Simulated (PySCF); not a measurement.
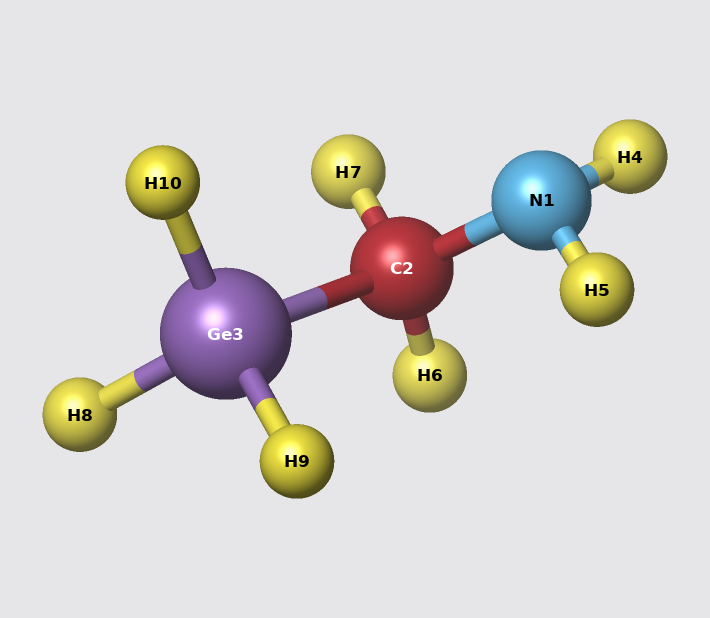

Atoms carry their numbers in the input. Computed geometry: PBE0-D3(BJ)/def2-SVP optimisation. No frequency run is at hand to confirm it as a minimum.

**What is the geometry at C2?**

C2 has 4 neighbours (N1 at 1.45, Ge3 at 1.97, H6 at 1.11, H7 at 1.10 Å); the arrangement is tetrahedral.

**Describe the coordination of atom 1.**

N1 has 3 neighbours (C2 at 1.45, H4 at 1.02, H5 at 1.02 Å); the arrangement is trigonal pyramidal.

**How are the neighbours of atom 3 arranged?**

Ge3 has 4 neighbours (C2 at 1.97, H8 at 1.54, H9 at 1.54, H10 at 1.54 Å); the arrangement is tetrahedral.

Run time: the PBE0-D3(BJ)/def2-SVP geometry optimisation behind this needed 10 s of wall time on one thread of Arm Neoverse V2. Shared host.
